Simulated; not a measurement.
A series of calculations on C2H4OSi

## 1. Relaxation

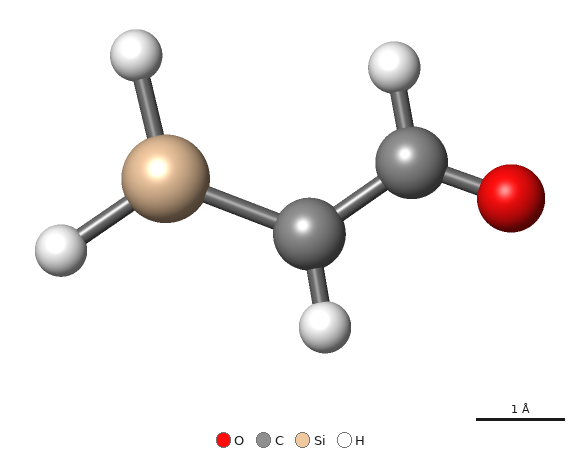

This is the input geometry for a relaxation of C2H4OSi. The picture is a ball-and-stick view, seen face on.

The run was meant to prepare an end point of a later path (torsion) calculation, from a guessed geometry; whether the relaxed structure still is that end point isn't judged here.

Level of theory: RKS CAM-B3LYP-D4/def2-SVP.

Input file:
```yaml
crystal:
  periodic: [false, false, false]
  atoms:
    - { symbol: O, position_ang: [1.76546, 1.79676, -0.42579] }
    - { symbol: C, position_ang: [0.78046, 1.08911, -0.49321] }
    - { symbol: C, position_ang: [0.48037, 0.0009, 0.38718] }
    - { symbol: Si, position_ang: [-0.96967, -1.00893, 0.25753] }
    - { symbol: H, position_ang: [0.02136, 1.26174, -1.28745] }
    - { symbol: H, position_ang: [1.21333, -0.17978, 1.16708] }
    - { symbol: H, position_ang: [-1.285, -2.11805, 1.14825] }
    - { symbol: H, position_ang: [-2.0063, -0.84175, -0.75359] }
basis:
  gaussian: { orbitals: def2-SVP }
hamiltonian:
  xc: cam_b3lyp
  dispersion: d4
relax:
  f_tol: 0.015
  max_steps: 40
output:
  orbitals: {}
```

Command:
```bash
dft run input.yaml --threads 2 --pin off --max-ram 3072MiB --backend cpu --events-out ev --progress --plain --runs-dir out
```

**What does the optimiser find from here?**

After 5 accepted moves (6 points after the start) the energy has fallen by 0.094 eV. The largest force component goes from 1.6 to 0.0032 eV/Å. The line search rejected the trial step at point 4 of the run, counted from 0. The largest move after the best rigid fit is that of H8, 0.090 Å. By element the largest moves are H 0.090 Å, C 0.040 Å, O 0.029 Å, Si 0.023 Å. Among the contacts that change: C3–Si4 1.772 → 1.713 Å, C2–C3 1.432 → 1.461 Å, Si4–H7 1.457 → 1.477 Å, C2–H5 1.112 → 1.122 Å. Bond angles that change, for instance: H7–Si4–H8 110.9° → 115.2°, C3–Si4–H8 124.6° → 122.1°. The run took 10 s on 2 threads of Intel(R) Xeon(R) Platinum 8488C (Sapphire Rapids), on a shared host, peak memory 0.19 GiB.

History of the run:

```
step  E − E(0), eV  largest force component, eV/Å      note
   0        0.0000                         1.6416          
   1       -0.0824                         0.7147          
   2       -0.0927                         0.1749          
   3       -0.0927                         0.1604          
   4       -0.0859                         0.3090  rejected
   5       -0.0938                         0.0247          
   6       -0.0939                         0.0032
```

Final geometry:

```xyz
8

O     1.7428    1.7794   -0.4274
C     0.7597    1.0811   -0.5019
C     0.4552   -0.0288    0.3981
Si   -0.9501   -0.9987    0.2627
H     0.0001    1.2651   -1.3069
H     1.1958   -0.2088    1.1835
H    -1.2407   -2.1171    1.1827
H    -1.9628   -0.7722   -0.7907
```

After the run, drawn alike:

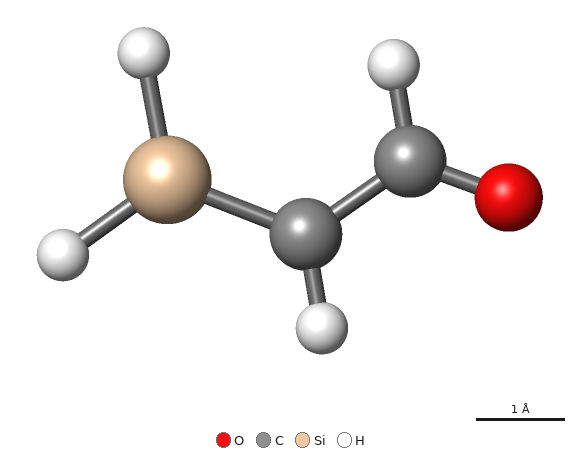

## 2. Relaxation

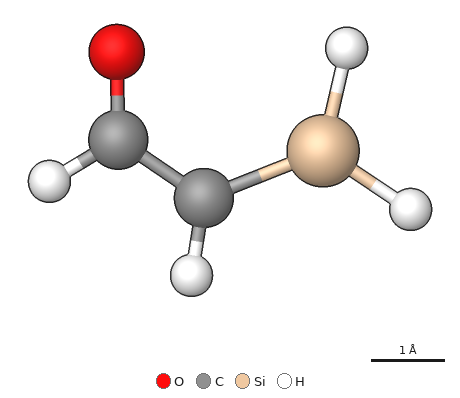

C₂H₄OSi, before the relaxation. A ball-and-stick model, seen face on.

The run was meant to prepare an end point of a later path (torsion) calculation, from a guessed geometry; whether the relaxed structure still is that end point isn't judged here.

Theory: RKS CAM-B3LYP-D4/def2-SVP.

Input
```yaml
crystal:
  periodic: [false, false, false]
  atoms:
    - { symbol: O, position_ang: [1.76546, 1.79676, -0.42579] }
    - { symbol: C, position_ang: [0.78046, 1.08911, -0.49321] }
    - { symbol: C, position_ang: [0.48037, 0.0009, 0.38718] }
    - { symbol: Si, position_ang: [1.51457, -0.49722, 1.7368] }
    - { symbol: H, position_ang: [0.02136, 1.26174, -1.28745] }
    - { symbol: H, position_ang: [-0.44684, -0.52283, 0.17717] }
    - { symbol: H, position_ang: [1.21905, -1.60321, 2.63816] }
    - { symbol: H, position_ang: [2.77408, 0.14381, 2.09406] }
basis:
  gaussian: { orbitals: def2-SVP }
hamiltonian:
  xc: cam_b3lyp
  dispersion: d4
relax:
  f_tol: 0.015
  max_steps: 40
```

Run as
```bash
dft run input.yaml --threads 2 --pin off --max-ram 3072MiB --backend cpu --events-out ev --progress --plain --runs-dir out
```

> Predict the outcome.

The largest moves after the best rigid fit, 0.073 Å, are those of H6 and H7. By element the largest moves are H 0.073 Å, Si 0.036 Å, C 0.036 Å, O 0.030 Å. Among the contacts that change: C3–Si4 1.772 → 1.717 Å, C2–C3 1.432 → 1.461 Å, Si4–H7 1.457 → 1.479 Å, Si4–H8 1.458 → 1.475 Å. Bond angles that change, for instance: C3–Si4–H7 124.5° → 120.6°, H7–Si4–H8 110.9° → 114.4°, C2–C3–H6 115.3° → 117.5°. Over 4 accepted moves (5 points after the start) the energy falls by 2.10 kcal/mol. Largest force component: 1.7 eV/Å at the start, 0.0041 eV/Å at the end. The line search rejected the trial step at point 4 of the run, counted from 0. Cost: 8.7 s on 2 threads of Intel(R) Xeon(R) Platinum 8488C (Sapphire Rapids) (shared host), peak memory 0.19 GiB.

Final geometry:

```xyz
8

O     1.7822    1.7866   -0.4032
C     0.7946    1.0879   -0.4809
C     0.4811   -0.0238    0.4132
Si    1.5123   -0.4728    1.7100
H     0.0408    1.2767   -1.2863
H    -0.4464   -0.5735    0.2301
H     1.1613   -1.6058    2.5931
H     2.7827    0.1938    2.0508
```

The end point in the same view:

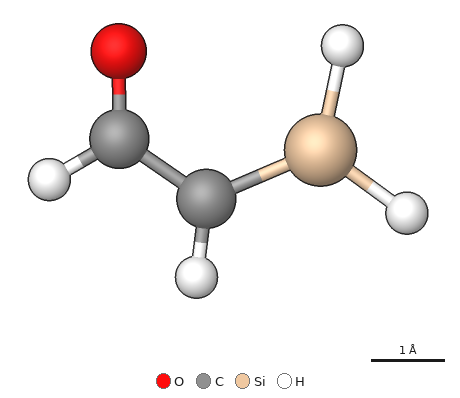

## 3. Path

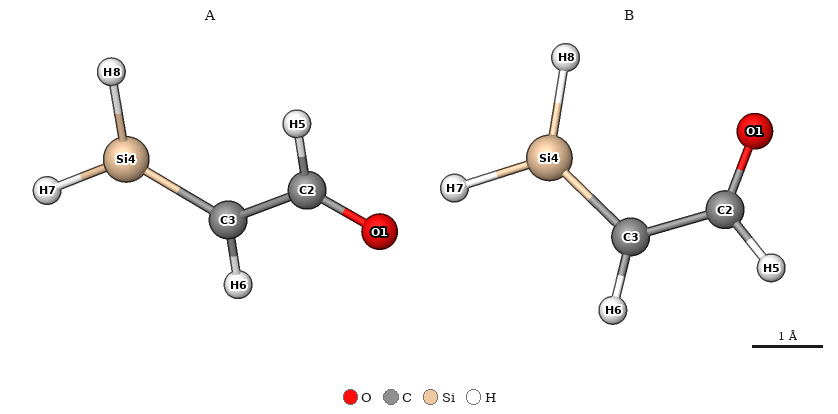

The two relaxed end points of a path for C2H4OSi. Style: ball-and-stick. Shown at a tilt.

Level of theory: RKS CAM-B3LYP-D4/def2-SVP.

Run with 7 movable images; climbing image; force threshold 0.05 eV/Å; iteration limit 60.

Start:
```xyz
8

O     1.7427    1.7795   -0.4275
C     0.7597    1.0811   -0.5020
C     0.4551   -0.0287    0.3981
Si   -0.9501   -0.9988    0.2628
H     0.0000    1.2650   -1.3070
H     1.1958   -0.2087    1.1835
H    -1.2406   -2.1171    1.1828
H    -1.9628   -0.7723   -0.7907
```

End:
```xyz
8

O     0.0814    1.4389   -1.4201
C     0.7705    1.0783   -0.4902
C     0.4576   -0.0334    0.4040
Si   -0.9659   -0.9765    0.2268
H     1.7281    1.6127   -0.2664
H     1.1683   -0.2527    1.2057
H    -1.2488   -2.0936    1.1535
H    -1.9912   -0.7738   -0.8133
```

Predict the minimum-energy path and its barrier.

Answer. Forward barrier 9.6 kcal/mol, backward barrier 10.4 kcal/mol, with image 4 at the top; the reaction energy is −0.8 kcal/mol. The motion is a rotation about the C2–C3 bond by about 180°. No bond forms or breaks between the ends. Bond angles that change up to the highest image, for instance: C2–C3–Si4 123.5° → 127.3°, Si4–C3–H6 121.2° → 118.2°. The band converged in 10 iterations, with a climbing image at the top.

Energies of the converged images:

```csv
image,path (Å),E (kcal/mol)
0,0.00,0.0
1,0.48,1.2
2,0.96,4.4
3,1.43,8.0
4,1.91,9.6
5,2.44,7.6
6,2.96,3.4
7,3.49,0.2
8,4.01,-0.8
```

The geometry at the top of the path:

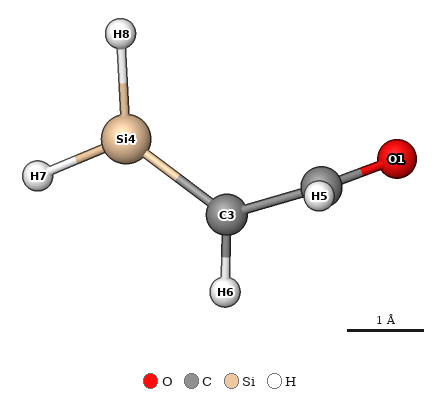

Cost: 89 s on 2 threads of Intel(R) Xeon(R) Platinum 8488C (Sapphire Rapids) (shared host), peak memory 0.19 GiB.
